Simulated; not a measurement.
```sh
dft run in.yaml --threads 2 --pin off --events-out ev --progress --plain --max-ram 4352MiB
```

```yaml
crystal:
  periodic: [false, false, false]
  atoms:
    - {symbol: C, position_ang: [-0.304780, 0.379889, -0.255932]}
    - {symbol: C, position_ang: [0.509117, -0.634593, 0.427523]}
    - {symbol: Si, position_ang: [1.418298, -1.767837, 1.190988]}
    - {symbol: H, position_ang: [-1.171883, -0.052710, -0.781737]}
    - {symbol: H, position_ang: [0.263314, 0.940559, -1.016457]}
    - {symbol: H, position_ang: [-0.714063, 1.134692, 0.435615]}
basis:
  gaussian: {orbitals: "def2-TZVPPD.json"}
total_charge: -1
hamiltonian: {xc: pbe, dispersion: d4}
```

Describe the molecule in this file.

The species is C2H3Si(-). Coordination: 1 C tetrahedral; 1 C linear.

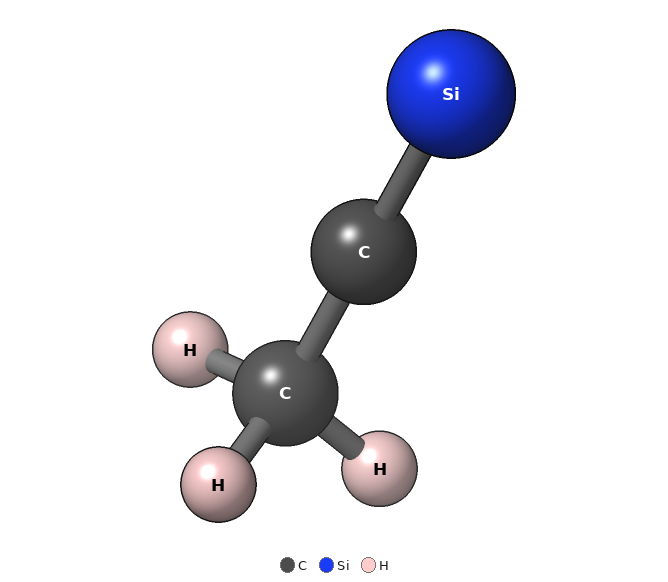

The PBE-D4/def2-TZVPPD run behind this (6 atoms in its input) took 1.8 s of wall time on 2 threads of Arm Neoverse V1. The host was shared, so the time is rough. The program was a development build.
